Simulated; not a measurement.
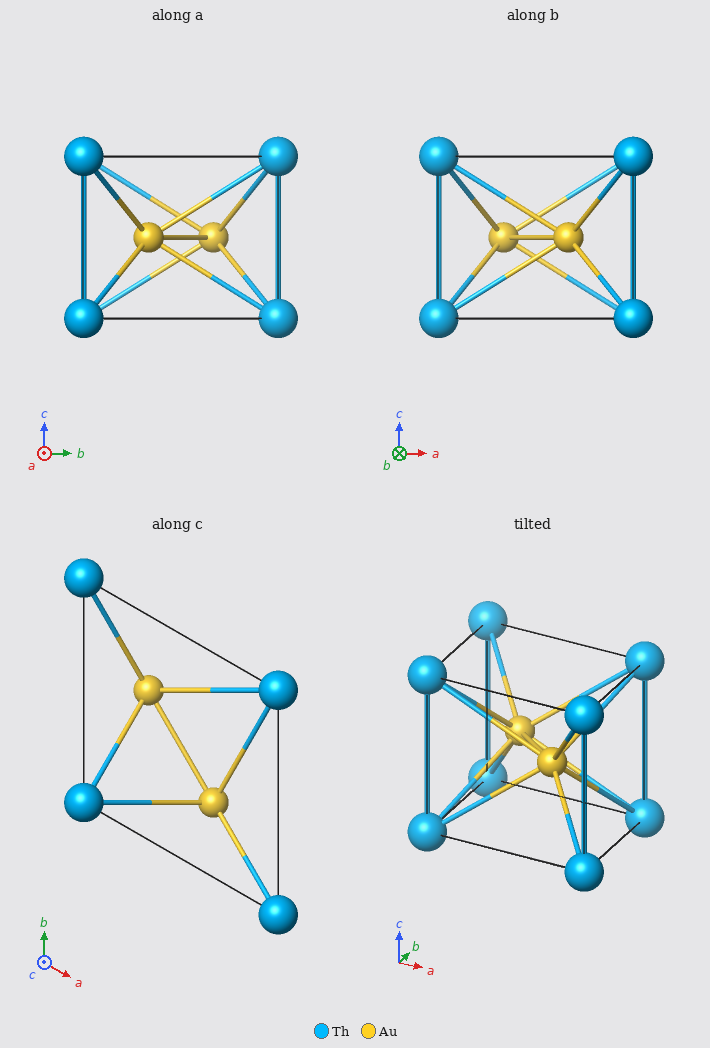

Shown here is a ball-and-stick view of the crystal, taken along the a axis, along the b axis, along the c axis and slightly off an axis. The lines enclose the conventional unit cell; boundary atoms appear with their images.

Lattice parameters: a = 4.7462 Å, b = 4.7462 Å, c = 3.4258 Å, α = 90.000°, β = 90.000°, γ = 120.000°.

Record the structure as a CIF with its space group and independent sites.

Answer.
```cif
data_structure
_symmetry_space_group_name_H-M 'P 6/m m m'
_symmetry_Int_Tables_number 191
_cell_length_a 4.7462
_cell_length_b 4.7462
_cell_length_c 3.4258
_cell_angle_alpha 90.000
_cell_angle_beta 90.000
_cell_angle_gamma 120.000
_cell_volume 66.83
loop_
_atom_site_label
_atom_site_type_symbol
_atom_site_symmetry_multiplicity
_atom_site_Wyckoff_symbol
_atom_site_fract_x
_atom_site_fract_y
_atom_site_fract_z
_atom_site_occupancy
Th1 Th 1 a 0.0000 0.0000 0.0000 1
Au1 Au 2 d 0.3333 0.6667 0.5000 1
```

Origin of the cell: a structure type known for this compound. It was relaxed at fixed volume with the program, DFT LDA, scalar-relativistic, plane waves, PAW.

At this level of theory the cell isn't at rest (stretched, at -5 GPa), so its distances can differ from those at equilibrium, the more so the softer the solid.

Time and hardware: the LDA fixed-volume relaxation behind this (3 atoms in its input) needed 15 s of wall time on 4 threads of Arm Neoverse N1, with a peak memory of 0.51 GiB. Launch command: `dft run input.yaml --threads 4 --pin off --max-ram 4096MiB --backend cpu --events-out ev --progress --plain --runs-dir out`. The host was shared, and the program was a development build.
